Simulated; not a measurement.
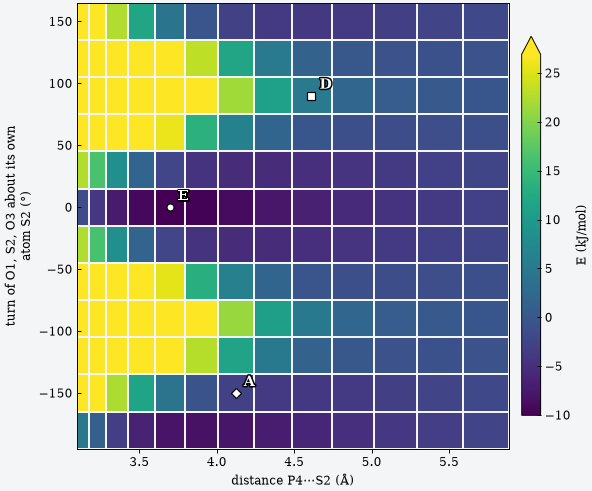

The pair O₂S···H₃P. The turn is about an axis along (0.65, 0.71, −0.26) in the frame of the relaxed pair, normal to the line between the partners. First axis: distance P4···S2. Second axis: turn of O1, S2, O3 about its own atom S2. Grid: 13 × 12 points. Points are written as (first, second). Energies: kJ/mol, counted from the two partners far apart, frozen as in the relaxed pair, each in its own basis (no counterpoise correction). Energies and slopes of some neighbouring points disagree (a jump in structure or state, or too coarse a mesh). Method: RHF/def2-SVPD.

In the figure: one coloured cell a grid point, one colour for all values above the top of the scale, lettered points.

**Is D the lowest point of the computed grid?**

No. D lies 15 kJ/mol above the lowest grid point, which is at (3.695 Å, 0°).

**Rank the lettered points by energy, lowest first.**

E (−10 kJ/mol), A (−2.9 kJ/mol), D (5 kJ/mol).

Run time: the run behind this (7 atoms in its input) needed 7.7 min of wall time on one thread of Intel Xeon Platinum 8488C (Sapphire Rapids). The host was shared, so the time is rough. The program was a development build.
